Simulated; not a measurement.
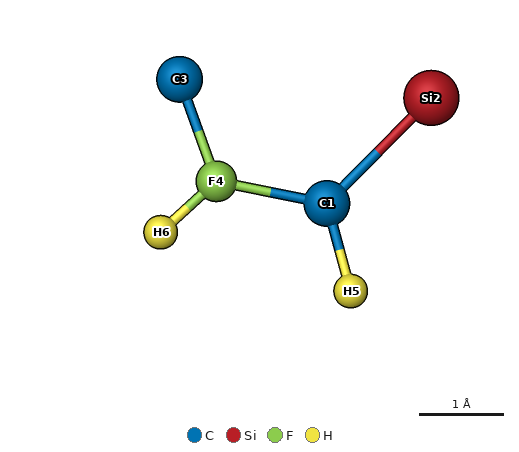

Starting structure of C₂H₂FSi (charge +1). The picture is a ball-and-stick view, seen face on.



Method: RKS PBE-D4/def2-SVP.

Input
```yaml
crystal:
  periodic: [false, false, false]
  atoms:
    - {symbol: C, position_ang: [-0.353212, 0.335040, -0.448406]}
    - {symbol: Si, position_ang: [-1.858793, -0.519705, -0.907777]}
    - {symbol: C, position_ang: [0.327853, -1.292867, 1.040882]}
    - {symbol: F, position_ang: [0.532367, -0.149664, 0.449862]}
    - {symbol: H, position_ang: [-0.106604, 1.298923, -0.897248]}
    - {symbol: H, position_ang: [1.306876, 0.250066, 0.711494]}
basis:
  gaussian: {orbitals: def2-SVP}
total_charge: 1
hamiltonian: {xc: pbe, dispersion: d4}
relax: {f_tol: 0.03, max_steps: 250}
```

Command:
```bash
dft run in.yaml --threads 2 --pin off --events-out ev --progress --plain --max-ram 4352MiB
```

What does the optimiser find from here?

The atom that moves furthest after the best rigid fit is C3 (2.35 Å). Largest moves by element: C 2.35 Å, H 2.01 Å, Si 2.01 Å, F 1.25 Å. Near-neighbour distances that change, for instance: C1–F4 1.351 → 3.789 Å, C3–F4 1.303 → 2.751 Å, C1–Si2 1.791 → 3.031 Å, Si2–C3 3.029 → 1.803 Å. New bonds form, among them: C1–C3 (2.31 → 1.24 Å), Si2–C3 (3.03 → 1.80 Å). Bonds break, among them: C1–F4 (1.35 → 3.79 Å), C1–Si2 (1.79 → 3.03 Å), C3–F4 (1.30 → 2.75 Å). Over 37 accepted moves (39 points after the start) the energy falls by 15.026 eV. Largest force component: 9.3 eV/Å at the start, 0.0033 eV/Å at the end. The line search rejected the trial steps at points 21, 35 of the run, counted from 0.

History of the run:

```csv
step,"E − E(0), eV","largest force component, eV/Å",note
0,0.0000,9.3254,
1,-2.2470,5.0841,
2,-4.2642,4.6744,
3,-5.7994,4.4786,
4,-7.2171,3.4201,
5,-8.1400,2.4203,
6,-8.6245,1.8631,
7,-8.9663,1.2797,
8,-9.4073,1.1600,
9,-9.9734,2.0051,
10,-11.1281,4.5941,
12,-12.7359,3.0753,
13,-13.2062,1.8468,
15,-13.8905,0.9850,
16,-13.9791,0.7961,
18,-14.0267,0.1365,
19,-14.0295,0.1744,
21,-14.0297,1.4819,rejected
22,-14.0432,0.5282,
24,-14.0851,1.3470,
25,-14.1517,1.1019,
27,-14.4081,0.7993,
28,-14.5126,0.6767,
30,-14.7792,0.5405,
31,-14.8815,0.2064,
33,-14.9650,0.7522,
34,-15.0117,0.1777,
36,-15.0233,0.0783,
37,-15.0256,0.0700,
39,-15.0258,0.0033,
```

Final geometry:

```xyz
6

C    -0.8137    1.1488   -1.2728
Si   -0.6214   -1.3437    0.4407
C    -0.6211    0.1776   -0.5267
F     1.2134   -0.7643    1.2944
H    -0.9727    2.0078   -1.9250
H     1.6640   -1.3044    1.9382
```

After the run, drawn alike:

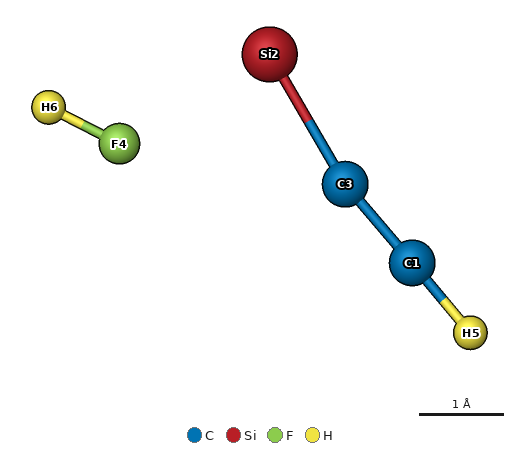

Cost: a run of the calculation behind this (6 atoms in its input) took 33 s of wall time on 2 threads of Arm Neoverse V2. The host was shared, and the program was a development build.
